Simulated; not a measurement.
# Single-point calculation, with input and output: LuI3

LuI3 (Fm-3m, 4 atoms in the cell), computed with DFT PBE, scalar-relativistic, plane waves, PAW, no spin polarisation.

The structure was built on a prototype by a generator; it need not be a known phase. It belongs to a series of runs on one base structure; here: volume 28.617 Å³/atom.

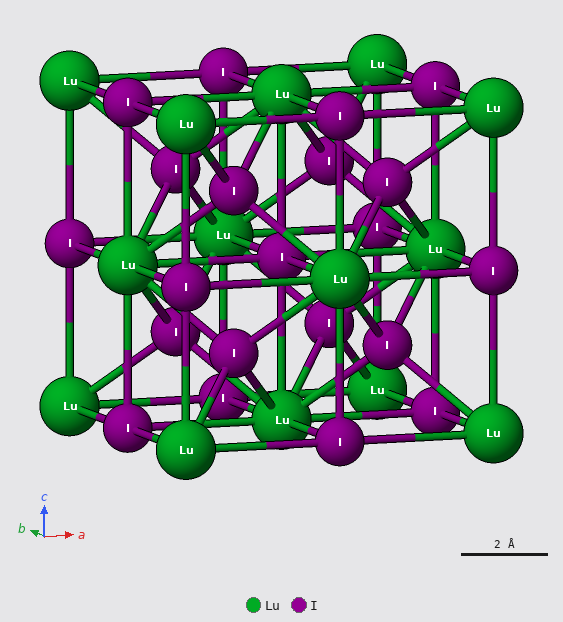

Figure 1. The input geometry (ball-and-stick view of the cell 4 times as large as that of the calculation, set on its symmetry axes, seen slightly off an axis). An atom can appear more than once, as a periodic image.

Results in brief:

```csv
quantity,value
outcome,converged
space group (tolerance 0.01 Å),Fm-3m (225)
electrons treated,76
free energy,−37273.1240 eV
Fermi energy,12.322 eV
gap on the k-point mesh,0.90 eV
pressure,5.31 GPa
largest force (length of the vector),under 0.001 eV/Å
hardware,"2 threads of Arm Neoverse V1, 24 GiB of memory available, shared host"
wall time,5.5 s (CPU time 11 s)
peak memory,0.47 GiB
```

The cell is under a pressure of 5.3 GPa at this level, so it is not at its equilibrium volume.

Input file:
```yaml
crystal:
  lattice:
    - [0.0, 3.8537538418, 3.8537538418]
    - [3.8537538418, 0.0, 3.8537538418]
    - [3.8537538418, 3.8537538418, 0.0]
  atoms:
    - { symbol: Lu, position: [0.0, 0.0, 0.0] }
    - { symbol: I, position: [0.5, 0.5, 0.5] }
    - { symbol: I, position: [0.25, 0.25, 0.25] }
    - { symbol: I, position: [0.75, 0.75, 0.75] }
basis:
  ecutwfc: 420
  ecutrho_ratio: 4
kpoints:
  mp_grid: { grid: [8, 8, 8] }
hamiltonian:
  xc: pbe
scf:
  occupations: { method: gaussian, width: 0.05 }
output:
  forces: true
  stress: true
  eigenvalues: true
```

Command:
```bash
dft run input.yaml --threads 2 --pin off --max-ram 2662MiB --backend cpu --events-out ev --progress --plain --runs-dir out
```

The program's output:
```
Engine: dft, aarch64-unknown-linux-gnu
Pseudopotentials: kind: paw
Pseudopotential: Lu, paw, valence charge 25, recommended cutoff 420 eV (normal), Lu.paw
Pseudopotential: I, paw, valence charge 17, recommended cutoff 420 eV (normal), I.paw
Functional definition: PBE
  parameter kappa = 0.804
  parameter beta = 0.06672455060314922
  exchange = pbe_x(kappa = kappa, mu = beta*pi^2/3)
  correlation = pbe_c(beta = beta)
Crystal: 4 atoms, lattice volume = 114.467 Å³
Basis set: ecut = 420 eV, 2229 PW (Γ), exchange–correlation on 80×80×80 points (8 copies of the dense FFT grid, shifted against one another)
Bands: 46, of which v1, the nominal top of the filled ones, is band 38 counted from 1 (37 counted from 0)
Symmetry: 48 space group operations
Space group: Fm-3m (ITA 225), of the structure as read, at distance tolerance 4.9e-5 Å
k-points: 29 of 512
Non-local potential: Lu, projectors of the file, l = 0: 3, l = 1: 2, l = 2: 2, l = 3: 3
Non-local potential: I, projectors of the file, l = 0: 2, l = 1: 2, l = 2: 2, l = 3: 2
PAW form: soft (Blöchl's): semilocal exchange-correlation on the pseudo side does not see the compensation charge
PAW one-centre angular grid: Lu, 590 points (default); XC on 64 Gauss nodes
PAW one-centre angular grid: I, 590 points (default); XC on 64 Gauss nodes
Initial density: superposition of atomic densities (neutral atoms: chi_scale 0, normalization atom), corrected by the library's trained network
Initial wavefunctions: pseudopotential atomic-orbital guess
Functional: x = pbe(κ = 0.804, μ = 0.2195149727645171), c = pbe(β = 0.06672455060314922)
SCF iter   1: F=—  HF=-37273.131442 eV  |F-HF|=—  |Δ(HF+E_count)|=         —  Δρ=2.29e-3  dr2=1.02e-2  ethr=1.77e-3  ⟨swp⟩=8.1  Hψ=5716  notcnv=0  defer=3
preconditioner: auto → Resta (q_TF=auto, 2.548 Å⁻¹)  ε∞=6.5  [insulator: Δε(μ)=0.868 eV  Ē_g=9.113 eV  σ=0.050 eV  W_gap=1.00  n_scr=26 (ndim 8)  ℏωp=21.4 eV  f_vac=0.000  D(μ)=0.00/eV (n_scr^D=0)  ε∞_Penn≈6.5]
SCF iter   2: F=—  HF=-37273.125373 eV  |F-HF|=—  |Δ(HF+E_count)|=   6.07e-3  Δρ=1.46e-3  dr2=3.38e-3  ethr=1.34e-5  ⟨swp⟩=2.4  Hψ=2756  notcnv=0  defer=36
SCF iter   3: F=—  HF=-37273.123886 eV  |F-HF|=—  |Δ(HF+E_count)|=   1.49e-3  Δρ=9.80e-4  dr2=1.39e-3  ethr=4.44e-6  ⟨swp⟩=3.0  Hψ=2503  notcnv=0  defer=14
automatic band count: iteration 3 solves 45 bands in place of 46: the levels show a gap, and the empty bands left out lie too high to hold charge; the band table lists the bands solved (type scf.n_extra_bands for more)
SCF iter   4: F=—  HF=-37273.123978 eV  |F-HF|=—  |Δ(HF+E_count)|=   9.13e-5  Δρ=4.22e-4  dr2=2.29e-4  ethr=1.83e-6  ⟨swp⟩=2.0  Hψ=1487  notcnv=0  defer=14
SCF iter   5: F=—  HF=-37273.124003 eV  |F-HF|=—  |Δ(HF+E_count)|=   2.56e-5  Δρ=1.23e-4  dr2=1.64e-5  ethr=3.01e-7  ⟨swp⟩=2.0  Hψ=2362  notcnv=0  defer=14
SCF iter   6: F=—  HF=-37273.124011 eV  |F-HF|=—  |Δ(HF+E_count)|=   7.59e-6  Δρ=2.97e-5  dr2=8.67e-7  ethr=2.15e-8  ⟨swp⟩=3.0  Hψ=2546  notcnv=0  defer=14
SCF iter   7: F=-37273.124011 eV  HF=-37273.124010 eV  |F-HF|=2.25e-8  |Δ(HF+E_count)|=   1.63e-7  Δρ=5.95e-6  dr2=2.32e-8  ethr=1.32e-10  ⟨swp⟩=10.5  Hψ=9411  notcnv=0
SCF 1 converged in 7 iterations: F = -37273.124011 eV  dr2 = 2.32e-8
  greatest PAW one-centre occupation: 0.999 electrons in one spin orbital (limit 2), on the I atom at site 1 (counted from 0), in its partial waves of l = 2
SCF converged after 7 iterations
Free energy (F): -37273.124011 eV
Harris-Foulkes:  -37273.124010 eV  (|F-HF|=2.25e-8)
Internal energy: -37273.124011 eV  (E = F + TS)
E sigma→0 (E₀):  -37273.124011 eV
Fermi energy:    12.322371 eV
--- Per-component energies (eV) ---
  E_band       = -943.350400
  E_kinetic    = 985.619031
  E_local      = -11613.951303  (includes V_loc(G=0)·N_el)
  E_nonlocal   = 302.944566
  E_hartree    = 5459.281859
  E_xc         = -604.429970
  E_vxc        = -647.025882  (∫ρ·V_xc dr)
  E_paw        = -21819.452493  (= ΣΔE_a)
  E_vpaw       = -889.497752  (= ΣTr[D̂ρ^β])
  E_aug_tail   = 0.000025  (compensation charges beyond the density's cutoff)
  E_ewald      = -9983.135726
  E_smearing   = -0.000000  (= −TS)
  E_closure    = 0.000000  (closes the sum)
  Σ components = -37273.124011   (vs F -37273.124011, Δ=0.00e0)
--- Forces (eV/Å), atoms counted from 1 ---
  atom   1  Lu    -0.00000000     0.00000000    -0.00000000
  atom   2  I      0.00000000    -0.00000000    -0.00000000
  atom   3  I      0.00000000     0.00000000    -0.00000000
  atom   4  I      0.00000000     0.00000000    -0.00000000
  max |Σ_I F_I| component: 4.63e-18 eV/Å
--- Stress (GPa, compression-positive) ---
        5.314210       0.000000       0.000000
        0.000000       5.314210      -0.000000
        0.000000       0.000000       5.314210
  P = ⅓ Tr σ = 5.3142 GPa (53.142 kbar)
--- Band table (eV; the first three rows and the last of 29) ---
  k-point 0: bands = ["-45.6389", "-33.3603", "-33.3603", "-33.3573", "-33.3573", "-33.3573", "-33.3564", "-33.3564", "-33.3563", "-33.3563", "-33.3563", "-32.4894", "-32.4894", "-32.4894", "-32.4861", "-32.4861", "-16.2293", "-16.2293", "-16.2293", "-2.5624", "-0.4538", "0.8225", "5.6604", "5.6604", "5.6604", "5.6790", "5.6790", "5.6790", "5.6944", "7.4865", "7.4865", "7.4865", "8.3508", "8.3508", "8.3508", "10.7870", "10.7870", "10.7870", "12.7719", "12.7719", "13.2593", "15.8840", "15.8840", "15.8840", "18.5197"]
  k-point 1: bands = ["-45.6389", "-33.3602", "-33.3602", "-33.3573", "-33.3573", "-33.3573", "-33.3566", "-33.3566", "-33.3563", "-33.3563", "-33.3563", "-32.4894", "-32.4894", "-32.4894", "-32.4861", "-32.4861", "-16.2300", "-16.2294", "-16.2294", "-2.4791", "-0.5124", "0.7229", "5.6613", "5.6613", "5.6640", "5.6781", "5.6781", "5.6791", "5.6895", "7.2929", "7.4191", "7.4191", "8.3880", "8.3880", "8.9194", "10.3172", "10.7652", "10.7652", "13.0440", "13.0440", "13.8540", "15.8452", "15.8452", "15.9382", "17.8859"]
  k-point 2: bands = ["-45.6389", "-33.3598", "-33.3598", "-33.3572", "-33.3572", "-33.3572", "-33.3570", "-33.3570", "-33.3564", "-33.3564", "-33.3564", "-32.4895", "-32.4894", "-32.4894", "-32.4861", "-32.4861", "-16.2315", "-16.2296", "-16.2296", "-2.2409", "-0.6840", "0.4774", "5.6636", "5.6636", "5.6697", "5.6763", "5.6763", "5.6791", "5.6804", "7.2384", "7.2764", "7.2764", "8.4538", "8.4538", "9.1421", "10.5981", "10.7791", "10.7791", "13.6866", "13.6867", "14.5621", "15.2577", "15.7808", "15.7808", "17.4561"]
  k-point 28: bands = ["-45.6389", "-33.3595", "-33.3595", "-33.3573", "-33.3573", "-33.3571", "-33.3570", "-33.3568", "-33.3568", "-33.3565", "-33.3565", "-32.4894", "-32.4894", "-32.4894", "-32.4861", "-32.4861", "-16.2322", "-16.2322", "-16.2307", "-1.1394", "-1.1394", "-0.5468", "5.6243", "5.6692", "5.6718", "5.6718", "5.6723", "5.6740", "5.6740", "5.8438", "7.5357", "7.5357", "8.0902", "9.9727", "10.3944", "10.6078", "11.3249", "11.3249", "13.8292", "14.4354", "14.7708", "14.7708", "14.9547", "15.0015", "17.2985"]
```
